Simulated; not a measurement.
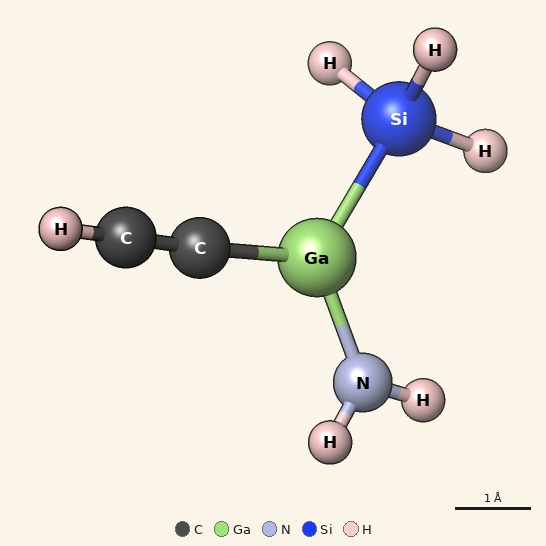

The picture shows a molecular structure as a ball-and-stick model.

The computed structure is the end point of a PBE0-D4/def2-TZVP optimisation.

> Count the atoms of each element.

C2H6GaNSi, 11 atoms: 2 carbon, 6 hydrogen, 1 gallium, 1 nitrogen and 1 silicon.

> What is its SMILES?

C#[C][Ga]([NH2])[SiH3]

> Count the bonded pairs by element.

3 Si–H, 2 N–H, 1 C–C, 1 C–Ga, 1 Ga–N, 1 Ga–Si, 1 C–H.

The parts below concern this one geometry. Atoms keep their numbers from picture to picture.

### Geometry

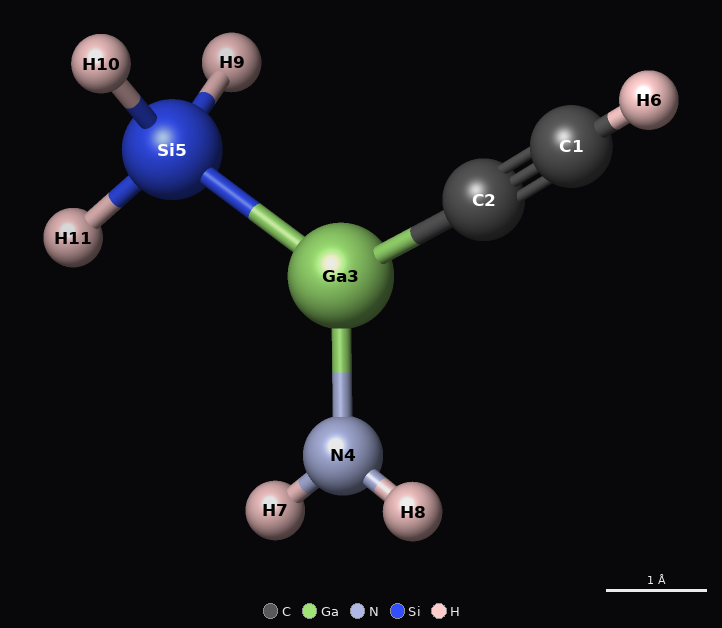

The atoms are numbered.

Give the bond lengths.

```tsv
bond	length (Å)
C1–C2	1.209
C1–H6	1.066
C2–Ga3	1.920
Ga3–N4	1.810
Ga3–Si5	2.392
N4–H7	1.005
N4–H8	1.006
Si5–H9	1.489
Si5–H10	1.488
Si5–H11	1.489
```

### Charges

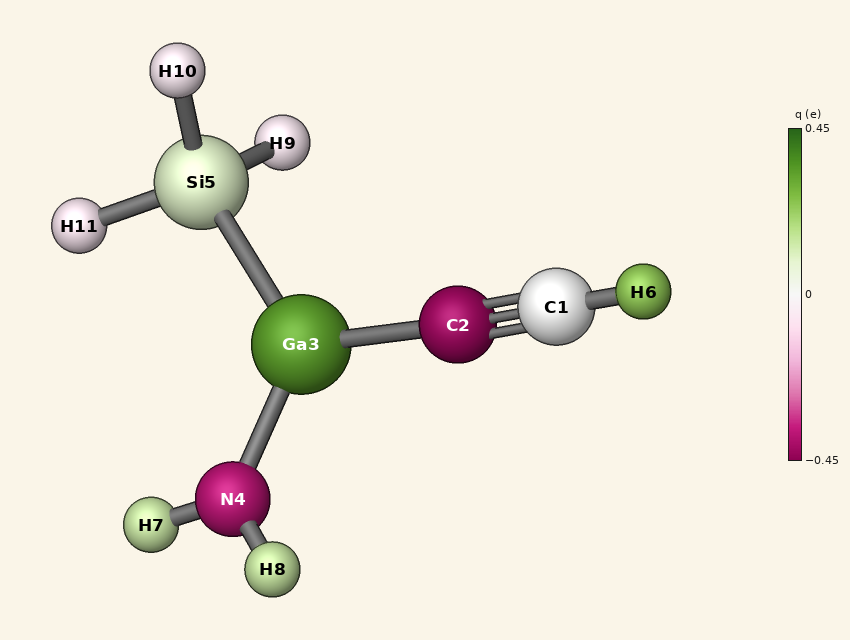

Atoms are coloured by their Mulliken charges. Properties computed with RKS B3LYP-D4/def2-TZVPP.

> Which atom carries the highest charge (most positive or least negative)?

Ga3 (0.33 e).

> And the lowest?

C2 (−0.42 e).

Give the Mulliken charges atom by atom.

```json
{"atom": "C1", "value (e)": "0.00"}
{"atom": "C2", "value (e)": "−0.42"}
{"atom": "Ga3", "value (e)": "0.33"}
{"atom": "N4", "value (e)": "−0.38"}
{"atom": "Si5", "value (e)": "0.10"}
{"atom": "H6", "value (e)": "0.24"}
{"atom": "H7", "value (e)": "0.14"}
{"atom": "H8", "value (e)": "0.14"}
{"atom": "H9", "value (e)": "−0.05"}
{"atom": "H10", "value (e)": "−0.05"}
{"atom": "H11", "value (e)": "−0.06"}
```

### Electronic properties

Level of theory: RKS PBE-D4/def2-TZVPP.

> What is the dispersion correction?

−23.7 kJ/mol.

> What is the vertical ionisation energy?

9.02 eV.

> What is the dipole moment?

1.09 D.

> Estimate the HOMO–LUMO gap.

4.05 eV.

### Vibrations

Harmonic vibrations computed with RKS PBE0-D4/def2-TZVP at a stationary point of the same level.

> How many vibrational modes are there, and where do they lie?

27 modes: 52, 71, 106, 127, 221, 288, 303, 334, 441, 489, 490, 492, 708, 713, 726, 731, 867, 938, 939, 1560, 2133, 2209, 2220, 2221, 3460, 3614, 3724 cm⁻¹.

Mulliken values depend strongly on the basis set and can even reverse the polarity of a bond.

Wall times with 11 atoms in the input: PBE-D4/def2-TZVPP single point, 4.2 s on 2 threads; B3LYP-D4/def2-TZVPP single point, 8 s on 2 threads; PBE0-D4/def2-TZVP relaxation, 24 s on one NVIDIA H100 GPU, with 2 threads; PBE-D4/def2-TZVPP, 30 s on 2 threads; PBE0-D4/def2-TZVP vibrational analysis, 51 s on one NVIDIA H100 GPU, with 2 threads. They ran on 2 threads of AMD EPYC 7R13, plus one NVIDIA H100 GPU for 2 of the runs. Launch command of the longest: `dft run in.yaml --threads 2 --pin off --events-out ev --progress --plain --max-ram 22528MiB --backend cuda --devices 0, --max-vram 18GiB`. This isn't a like-for-like benchmark. The hosts and some GPUs were shared, so the times are rough. The program was a development build.
